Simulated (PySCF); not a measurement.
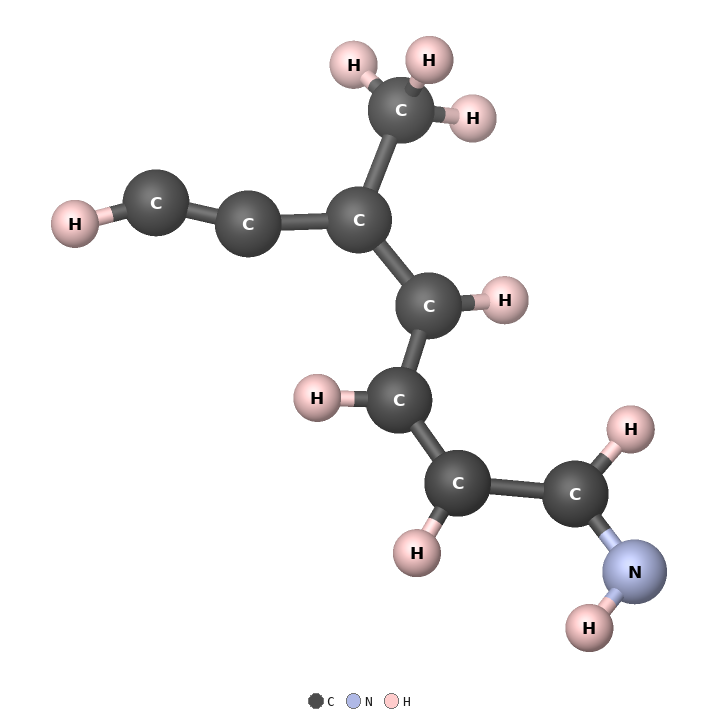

Rendered structure (ball-and-stick style). Every bond is drawn as one stick, whatever its order.

Geometry: a frame of a GFN2-xTB molecular-dynamics simulation, not a minimum.

Q: Count the atoms of each element.

A: C₈H₉N, 18 atoms: 8 carbon, 9 hydrogen and 1 nitrogen.

Q: Name some functional groups or characteristic bonds that it holds.

A: Among them: alkene, alkyne, imine.

Q: Give a SMILES string for it.

A: [H]\N=C/C=C\C=C(\C)C#C

Cost: the PBE0/pcSseg-1 NMR shielding run behind this (18 atoms in its input) took 82 s on one thread (processor not recorded).
